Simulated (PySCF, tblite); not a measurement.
# C₂H₅NO: protonation, NMR shifts, part 2 of 4

tblite 0.8.0 and PySCF 2.14.0. Atoms count from 0. The steps go on from the part before.

## (9) Relaxing the molecule at PBE0-D3(BJ)/def2-SVP

This step treats C2H6NO+, `C/[NH+]=C\O`.

What the job is given:

```
{"job": {"xc": "PBE0", "basis": "def2-SVP", "d3": "d3bj", "grid": 1, "kind": "geom"}, "charge": 1, "multiplicity": 1}
C     -1.159668    -0.073082     0.126057
N      0.150895    -0.597524    -0.171130
C      1.218305     0.112208    -0.308066
O      1.179212     1.396431    -0.182237
H     -1.119912     1.008828     0.226089
H     -1.525583    -0.513209     1.053832
H     -1.850326    -0.341396    -0.673910
H      0.211892    -1.606975    -0.275376
H      2.153759    -0.398550    -0.532843
H      2.022407     1.864341    -0.297790
```

Standard output:

```text
step   0  E = -209.15981238  max force = 0.005953
step   1  E = -209.16061251  max force = 0.003413
step   2  E = -209.16060681  max force = 0.003754
step   3  E = -209.16065587  max force = 0.002863
step   4  E = -209.16068159  max force = 0.001355
step   5  E = -209.16069962  max force = 0.000661
step   6  E = -209.16070688  max force = 0.000842
step   7  E = -209.16071208  max force = 0.000288
optimisation converged
```

Run time: 23 s. Hardware: 1 thread of AMD EPYC 7R43, shared host.

Step by step:

```
step  energy from step 0 (eV)  largest force component (eV/Å)
   0                   0.0000                          0.3061
   1                  -0.0218                          0.1755
   2                  -0.0216                          0.1930
   3                  -0.0230                          0.1472
   4                  -0.0237                          0.0697
   5                  -0.0241                          0.0340
   6                  -0.0243                          0.0433
   7                  -0.0245                          0.0148
```

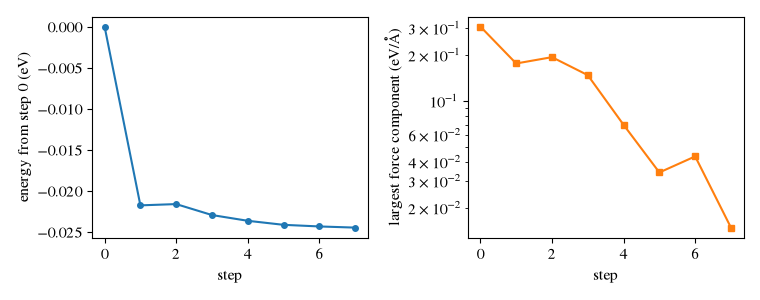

Energy and largest force along the relaxation.

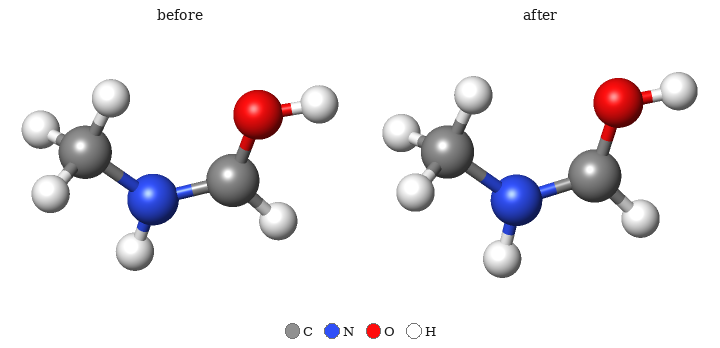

Before and after, at one scale.

Close pairs (by a distance rule), those that changed most:

```
 bond  before (Å)  after (Å)  change (Å)
C0–N1       1.443      1.458      +0.015
C0–H6       1.090      1.099      +0.009
C2–H8       1.089      1.098      +0.009
C0–H5       1.090      1.098      +0.008
C0–H4       1.087      1.095      +0.008
C2–O3       1.291      1.287      -0.004
N1–H7       1.017      1.020      +0.003
N1–C2       1.289      1.291      +0.002
```

The final coordinates are the input of the step that follows.

```
                         at the end point                 value
  point group (found at 0.08 Å tolerance)                    C1
rotational constants (GHz, main isotopes)  18.838, 5.984, 4.678
```

## (10) Harmonic vibrations (C₂H₆NO+, C/[NH+]=C\O): PBE0-D3(BJ)/def2-SVP

What the job is given:

```
{"job": {"xc": "PBE0", "basis": "def2-SVP", "d3": "d3bj", "grid": 2, "kind": "hessian"}, "charge": 1, "multiplicity": 1}
C     -1.161926    -0.059227     0.236670
N      0.169757    -0.583882    -0.041204
C      1.207141     0.107422    -0.378655
O      1.126938     1.386989    -0.494861
H     -1.128457     1.034978     0.264251
H     -1.501175    -0.446439     1.206652
H     -1.854805    -0.390313    -0.550148
H      0.303945    -1.592189     0.028679
H      2.155386    -0.415635    -0.561572
H      1.965505     1.806441    -0.745660
```

Standard output:

```text
coarse grid: 8040 points
cycle   1  E = -209.0725241441  dE =  8.127e-01  |g| = 5.348e-01  |ddm| = 3.023e+00
cycle   2  E = -208.9859626870  dE =  8.656e-02  |g| = 8.681e-01  |ddm| = 1.034e+00
cycle   3  E = -209.1291662101  dE = -1.432e-01  |g| = 1.002e-01  |ddm| = 6.737e-01
cycle   4  E = -209.1306023832  dE = -1.436e-03  |g| = 5.932e-02  |ddm| = 1.170e-01
cycle   5  E = -209.1313767603  dE = -7.744e-04  |g| = 8.096e-03  |ddm| = 4.570e-02
cycle   6  E = -209.1313888033  dE = -1.204e-05  |g| = 2.737e-03  |ddm| = 7.258e-03
cycle   7  E = -209.1313904409  dE = -1.638e-06  |g| = 3.295e-04  |ddm| = 2.285e-03
final grid: 76848 points
cycle   8  E = -209.1607241296  dE = -1.541e-05  |g| = 7.407e-03  |ddm| = 1.558e-02
cycle   9  E = -209.1607071597  dE =  1.697e-05  |g| = 1.173e-02  |ddm| = 1.405e-02
cycle  10  E = -209.1607359356  dE = -2.878e-05  |g| = 1.502e-03  |ddm| = 9.076e-03
cycle  11  E = -209.1607364381  dE = -5.025e-07  |g| = 1.490e-04  |ddm| = 1.189e-03
cycle  12  E = -209.1607364410  dE = -2.872e-09  |g| = 8.270e-05  |ddm| = 1.435e-04
cycle  13  E = -209.1607364423  dE = -1.314e-09  |g| = 1.954e-05  |ddm| = 6.635e-05
cycle  14  E = -209.1607364424  dE = -7.572e-11  |g| = 3.955e-06  |ddm| = 1.627e-05
converged SCF energy = -209.1607364424

mode    cm-1
  1      90.3
  2     298.7
  3     393.0
  4     580.2
  5     729.4
  6     772.1
  7     963.1
  8    1042.3
  9    1135.5
 10    1143.8
 11    1212.2
 12    1319.7
 13    1380.8
 14    1431.8
 15    1459.1
 16    1462.3
 17    1585.5
 18    1825.3
 19    3090.1
 20    3195.9
 21    3206.4
 22    3235.7
 23    3596.2
 24    3813.1
ZPE 233.046  H(298)-E 248.277  G(298)-E 161.920 kJ/mol  S 289.64 J/(mol K)
```

It took 2.1 min on 1 thread of AMD EPYC 7R43, shared host; peak memory 1.3 GiB.

Zero-point energy 233.05 kJ/mol (xTB gave 219.24).

## (11) Single point (C₂H₆NO+, C/[NH+]=C\O): wB97X-D3(BJ)/def2-TZVP

Geometry: PBE0-D3(BJ)/def2-SVP.

Settings changed since step 10:

```diff
@@ -1,2 +1,2 @@
-{"job": {"xc": "PBE0", "basis": "def2-SVP", "d3": "d3bj", "grid": 2, "kind": "hessian"}, "charge": 1, "multiplicity": 1}
+{"job": {"kind": "sp", "xc": "wB97X", "basis": "def2-TZVP", "d3": "d3bj", "grid": 2}, "charge": 1, "multiplicity": 1}
 C     -1.161926    -0.059227     0.236670
```

Standard output:

```text
coarse grid: 8040 points
cycle   1  E = -209.6275465279  dE =  9.827e-01  |g| = 5.982e-01  |ddm| = 2.110e+00
cycle   2  E = -209.6458427302  dE = -1.830e-02  |g| = 6.070e-01  |ddm| = 6.114e-01
cycle   3  E = -209.7076370745  dE = -6.179e-02  |g| = 7.752e-02  |ddm| = 2.835e-01
cycle   4  E = -209.7085823203  dE = -9.452e-04  |g| = 2.767e-02  |ddm| = 5.742e-02
cycle   5  E = -209.7087343794  dE = -1.521e-04  |g| = 9.025e-03  |ddm| = 2.306e-02
cycle   6  E = -209.7087499436  dE = -1.556e-05  |g| = 2.220e-03  |ddm| = 6.109e-03
cycle   7  E = -209.7087511793  dE = -1.236e-06  |g| = 6.357e-04  |ddm| = 2.332e-03
final grid: 76848 points
cycle   8  E = -209.6991781528  dE = -3.605e-05  |g| = 3.084e-03  |ddm| = 2.079e-02
cycle   9  E = -209.6991786751  dE = -5.222e-07  |g| = 2.718e-03  |ddm| = 2.680e-03
cycle  10  E = -209.6991798849  dE = -1.210e-06  |g| = 4.675e-04  |ddm| = 1.354e-03
cycle  11  E = -209.6991799247  dE = -3.981e-08  |g| = 1.803e-04  |ddm| = 3.121e-04
cycle  12  E = -209.6991799319  dE = -7.166e-09  |g| = 2.939e-05  |ddm| = 1.127e-04
converged SCF energy = -209.6991799319
```

It took 9.2 s on 1 thread of AMD EPYC 7R43, shared host; peak memory 0.63 GiB.

## (12) Single point (C₂H₅NO): wB97X-D3(BJ)/def2-TZVP in water

Geometry: PBE0-D3(BJ)/def2-SVP.

What the job is given:

```
{"job": {"kind": "sp", "xc": "wB97X", "basis": "def2-TZVP", "d3": "d3bj", "grid": 2, "solvent": "water"}, "charge": 0, "multiplicity": 1}
C     -1.103890     0.004222     0.115529
N      0.215183    -0.468523    -0.211755
C      1.327308     0.287440    -0.037670
O      1.347821     1.415874     0.395640
H     -0.996943     1.023069     0.510098
H     -1.583388    -0.623571     0.883890
H     -1.758545     0.036414    -0.770485
H      0.331996    -1.401563    -0.583958
H      2.252361    -0.258114    -0.346313
```

Standard output:

```text
final grid: 71480 points
cycle   1  E = -209.3684883089  dE = -2.069e-03  |g| = 4.746e-02  |ddm| = 1.572e-01
cycle   2  E = -209.3685230039  dE = -3.470e-05  |g| = 5.449e-02  |ddm| = 6.880e-02
cycle   3  E = -209.3690250256  dE = -5.020e-04  |g| = 6.184e-03  |ddm| = 2.942e-02
cycle   4  E = -209.3690476685  dE = -2.264e-05  |g| = 1.975e-03  |ddm| = 1.739e-02
cycle   5  E = -209.3690497286  dE = -2.060e-06  |g| = 7.156e-04  |ddm| = 5.180e-03
cycle   6  E = -209.3690499345  dE = -2.059e-07  |g| = 2.340e-04  |ddm| = 1.279e-03
cycle   7  E = -209.3690499672  dE = -3.264e-08  |g| = 1.128e-04  |ddm| = 6.343e-04
cycle   8  E = -209.3690499718  dE = -4.658e-09  |g| = 1.565e-05  |ddm| = 2.325e-04
converged SCF energy = -209.3690499718
```

Wall time 8.5 s (1 thread of AMD EPYC 7R43, shared host); peak memory 0.61 GiB.

## (13) Single point (C₂H₆NO+, C/[NH+]=C\O): wB97X-D3(BJ)/def2-TZVP in water

Geometry: PBE0-D3(BJ)/def2-SVP.

What the job is given:

```
{"job": {"kind": "sp", "xc": "wB97X", "basis": "def2-TZVP", "d3": "d3bj", "grid": 2, "solvent": "water"}, "charge": 1, "multiplicity": 1}
C     -1.161926    -0.059227     0.236670
N      0.169757    -0.583882    -0.041204
C      1.207141     0.107422    -0.378655
O      1.126938     1.386989    -0.494861
H     -1.128457     1.034978     0.264251
H     -1.501175    -0.446439     1.206652
H     -1.854805    -0.390313    -0.550148
H      0.303945    -1.592189     0.028679
H      2.155386    -0.415635    -0.561572
H      1.965505     1.806441    -0.745660
```

Standard output:

```text
final grid: 76848 points
cycle   1  E = -209.8033329294  dE = -1.170e-03  |g| = 1.986e-02  |ddm| = 1.085e-01
cycle   2  E = -209.8034106586  dE = -7.773e-05  |g| = 1.767e-02  |ddm| = 3.114e-02
cycle   3  E = -209.8034617755  dE = -5.112e-05  |g| = 3.292e-03  |ddm| = 8.870e-03
cycle   4  E = -209.8034664111  dE = -4.636e-06  |g| = 1.082e-03  |ddm| = 6.609e-03
cycle   5  E = -209.8034667698  dE = -3.586e-07  |g| = 4.435e-04  |ddm| = 1.660e-03
cycle   6  E = -209.8034668214  dE = -5.165e-08  |g| = 1.102e-04  |ddm| = 3.852e-04
cycle   7  E = -209.8034668260  dE = -4.532e-09  |g| = 3.637e-05  |ddm| = 1.666e-04
converged SCF energy = -209.8034668260
```

Run time: 10 s. Hardware: 1 thread of AMD EPYC 7R43, shared host; peak memory 0.65 GiB.

## (14) Single point (C2H5NO): wB97X-D3(BJ)/def2-TZVP in cyclohexane

Geometry: PBE0-D3(BJ)/def2-SVP.

What the job is given:

```
{"job": {"kind": "sp", "xc": "wB97X", "basis": "def2-TZVP", "d3": "d3bj", "grid": 2, "solvent": "cyclohexane"}, "charge": 0, "multiplicity": 1}
C     -1.103890     0.004222     0.115529
N      0.215183    -0.468523    -0.211755
C      1.327308     0.287440    -0.037670
O      1.347821     1.415874     0.395640
H     -0.996943     1.023069     0.510098
H     -1.583388    -0.623571     0.883890
H     -1.758545     0.036414    -0.770485
H      0.331996    -1.401563    -0.583958
H      2.252361    -0.258114    -0.346313
```

Standard output:

```text
final grid: 71480 points
cycle   1  E = -209.3608119501  dE = -3.276e-04  |g| = 2.207e-02  |ddm| = 6.978e-02
cycle   2  E = -209.3607798980  dE =  3.205e-05  |g| = 2.789e-02  |ddm| = 3.037e-02
cycle   3  E = -209.3609099400  dE = -1.300e-04  |g| = 1.877e-03  |ddm| = 1.471e-02
cycle   4  E = -209.3609116345  dE = -1.694e-06  |g| = 7.655e-04  |ddm| = 4.157e-03
cycle   5  E = -209.3609119359  dE = -3.015e-07  |g| = 2.854e-04  |ddm| = 2.010e-03
cycle   6  E = -209.3609119672  dE = -3.128e-08  |g| = 8.393e-05  |ddm| = 5.205e-04
cycle   7  E = -209.3609119709  dE = -3.674e-09  |g| = 4.245e-05  |ddm| = 2.162e-04
converged SCF energy = -209.3609119709
```

It took 8.5 s on 1 thread of AMD EPYC 7R43, shared host; peak memory 0.61 GiB.

## (15) Single point (C2H6NO+, C/[NH+]=C\O): wB97X-D3(BJ)/def2-TZVP in cyclohexane

Geometry: PBE0-D3(BJ)/def2-SVP.

What the job is given:

```
{"job": {"kind": "sp", "xc": "wB97X", "basis": "def2-TZVP", "d3": "d3bj", "grid": 2, "solvent": "cyclohexane"}, "charge": 1, "multiplicity": 1}
C     -1.161926    -0.059227     0.236670
N      0.169757    -0.583882    -0.041204
C      1.207141     0.107422    -0.378655
O      1.126938     1.386989    -0.494861
H     -1.128457     1.034978     0.264251
H     -1.501175    -0.446439     1.206652
H     -1.854805    -0.390313    -0.550148
H      0.303945    -1.592189     0.028679
H      2.155386    -0.415635    -0.561572
H      1.965505     1.806441    -0.745660
```

Standard output:

```text
final grid: 76848 points
cycle   1  E = -209.7515566891  dE = -1.945e-04  |g| = 8.337e-03  |ddm| = 4.903e-02
cycle   2  E = -209.7515648081  dE = -8.119e-06  |g| = 7.985e-03  |ddm| = 1.212e-02
cycle   3  E = -209.7515750109  dE = -1.020e-05  |g| = 1.093e-03  |ddm| = 3.738e-03
cycle   4  E = -209.7515753991  dE = -3.882e-07  |g| = 4.069e-04  |ddm| = 1.886e-03
cycle   5  E = -209.7515754460  dE = -4.692e-08  |g| = 1.817e-04  |ddm| = 6.447e-04
cycle   6  E = -209.7515754543  dE = -8.294e-09  |g| = 3.900e-05  |ddm| = 1.569e-04
converged SCF energy = -209.7515754543
```

It took 6.7 s on 1 thread of AMD EPYC 7R43, shared host; peak memory 0.65 GiB.

## (16) Geometry optimisation with GFN2-xTB

This step treats C₂H₆NO+, `C[NH2+]C=O`.

What the job is given:

```
{"job": {"kind": "relax", "xc": "GFN2-xTB", "basis": "xTB"}, "charge": 1, "multiplicity": 1}
C     -1.087600    -0.001900     0.110200
N      0.204500    -0.459900    -0.234800
C      1.344800     0.279800    -0.034500
O      1.345300     1.430500     0.375000
H     -1.000200     1.019200     0.521400
H     -1.594400    -0.625300     0.875100
H     -1.758100     0.042200    -0.781500
H      0.343400    -1.392500    -0.578900
H      2.261400    -0.265000    -0.347500
H      0.111600     0.057700    -1.097000
```

Standard output:

```text
step      E/eV     max force
  0    -375.19271    6.380
  1    -375.52812    7.483
  2    -375.84578    2.468
  3    -375.97668    1.449
  4    -376.16256    0.989
  5    -376.24639    1.307
  6    -376.35166    1.046
  7    -376.42979    0.886
  8    -376.47041    0.631
  9    -376.49308    0.503
 10    -376.51825    0.432
 11    -376.53526    0.310
 12    -376.54336    0.199
 13    -376.54789    0.170
 14    -376.55142    0.177
 15    -376.55498    0.180
 16    -376.55784    0.163
 17    -376.55986    0.126
 18    -376.56190    0.142
 19    -376.56457    0.148
 20    -376.56727    0.175
 21    -376.56920    0.139
 22    -376.57063    0.096
 23    -376.57184    0.109
 24    -376.57286    0.100
 25    -376.57361    0.083
 26    -376.57423    0.075
 27    -376.57499    0.078
 28    -376.57607    0.104
 29    -376.57736    0.116
 30    -376.57873    0.128
 31    -376.58046    0.134
 32    -376.58313    0.194
 33    -376.58695    0.227
 34    -376.59182    0.246
 35    -376.59709    0.348
 36    -376.60252    0.365
 37    -376.60811    0.380
 38    -376.60548    0.666
 39    -376.60320    0.968
 40    -376.61418    0.108
 41    -376.61603    0.102
 42    -376.61758    0.361
 43    -376.61930    0.087
 44    -376.62033    0.076
 45    -376.62243    0.149
 46    -376.62280    0.035
 47    -376.62294    0.033
 48    -376.62316    0.041
 49    -376.62322    0.028
 50    -376.62326    0.019
 51    -376.62330    0.017
 52    -376.62332    0.020
 53    -376.62334    0.016
 54    -376.62334    0.011
 55    -376.62335    0.005
```

Step by step: (not every step is listed)

```
step  energy from step 0 (eV)  largest force (eV/Å)
   0                   0.0000                6.3802
   1                  -0.3354                7.4829
   2                  -0.6531                2.4677
   3                  -0.7840                1.4487
   4                  -0.9699                0.9890
   5                  -1.0537                1.3072
   6                  -1.1590                1.0456
   7                  -1.2371                0.8863
   8                  -1.2777                0.6309
  12                  -1.3507                0.1991
  16                  -1.3651                0.1625
  20                  -1.3746                0.1746
  24                  -1.3802                0.1003
  28                  -1.3834                0.1036
  32                  -1.3904                0.1940
  36                  -1.4098                0.3654
  40                  -1.4215                0.1081
  44                  -1.4276                0.0758
  48                  -1.4305                0.0411
  50                  -1.4306                0.0194
  51                  -1.4306                0.0166
  52                  -1.4306                0.0200
  53                  -1.4306                0.0156
  54                  -1.4306                0.0114
  55                  -1.4306                0.0054
```

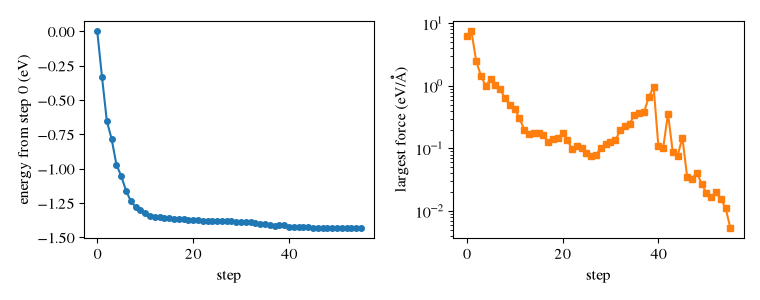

Energy and largest force along the relaxation.

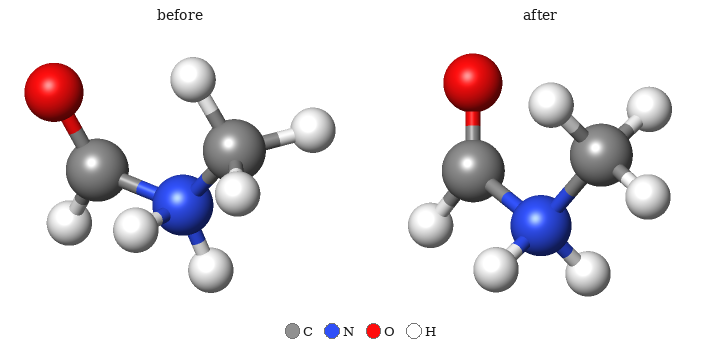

The geometry before (left) and after (right).

Close pairs (by a distance rule), those that changed most:

```
 bond  before (Å)  after (Å)  change (Å)
N1–C2       1.374      1.535      +0.162
C0–N1       1.414      1.481      +0.068
C2–O3       1.221      1.164      -0.057
C0–H6       1.117      1.087      -0.029
N1–H7       1.004      1.031      +0.027
N1–H9       1.010      1.031      +0.021
C0–H5       1.109      1.089      -0.021
C2–H8       1.111      1.095      -0.016
```

The final coordinates are the input of the step that follows.

## (17) Harmonic vibrations with GFN2-xTB

What the job is given:

```
{"job": {"kind": "ir", "xc": "GFN2-xTB", "basis": "xTB"}, "charge": 1, "multiplicity": 1}
C     -1.106942     0.101158     0.065927
N      0.154760    -0.333906    -0.577027
C      1.399651     0.243070     0.112113
O      1.283287     0.948858     1.030364
H     -1.177172     1.187129     0.039287
H     -1.118711    -0.218776     1.106308
H     -1.961012    -0.327581    -0.452785
H      0.222179    -1.362335    -0.565490
H      2.309543    -0.109526    -0.385161
H      0.165085    -0.043153    -1.565871
```

Standard output:

```text
mode    cm-1     km/mol
  1     105.2      0.31
  2     209.4      0.28
  3     255.6      4.80
  4     640.5      4.24
  5     704.9     58.41
  6     726.7    158.79
  7     907.0      5.65
  8    1008.5      7.35
  9    1021.3      0.04
 10    1079.2     69.56
 11    1195.3      1.30
 12    1229.1    145.47
 13    1265.8      4.77
 14    1394.6     89.73
 15    1414.6     45.76
 16    1430.8     31.39
 17    1443.5     23.22
 18    1897.1    265.39
 19    2915.1      3.60
 20    3065.7      2.39
 21    3068.7      0.05
 22    3071.8      2.20
 23    3180.0     97.44
 24    3188.6     72.44
ZPE 217.834  H(298)-E 233.851  G(298)-E 145.787 kJ/mol  S 295.37 J/(mol K)
```

The strongest bands and the atoms that carry them (share of the mass-weighted mode):

```
cm⁻¹  km/mol                               atoms
 705    58.4  H7 31 %, H9 30 %, H8 15 %, N1 14 %
 727   158.8                    C2 64 %, N1 16 %
1079    69.6  H6 27 %, N1 14 %, C0 14 %, H4 12 %
1229   145.5           H7 30 %, H9 29 %, N1 15 %
1395    89.7  H7 24 %, H9 24 %, H6 16 %, H4 12 %
1897   265.4                    C2 52 %, O3 44 %
3180    97.4                    H9 50 %, H7 41 %
3189    72.4                    H7 52 %, H9 43 %
```

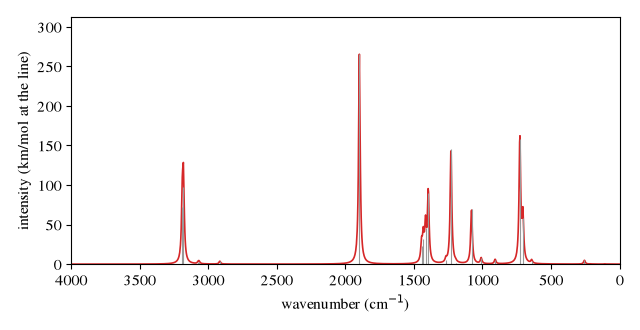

The infrared spectrum from these modes, unscaled. Lines are broadened to a width of 14 cm⁻¹ (Lorentzian).

[end of part 2 of 4]
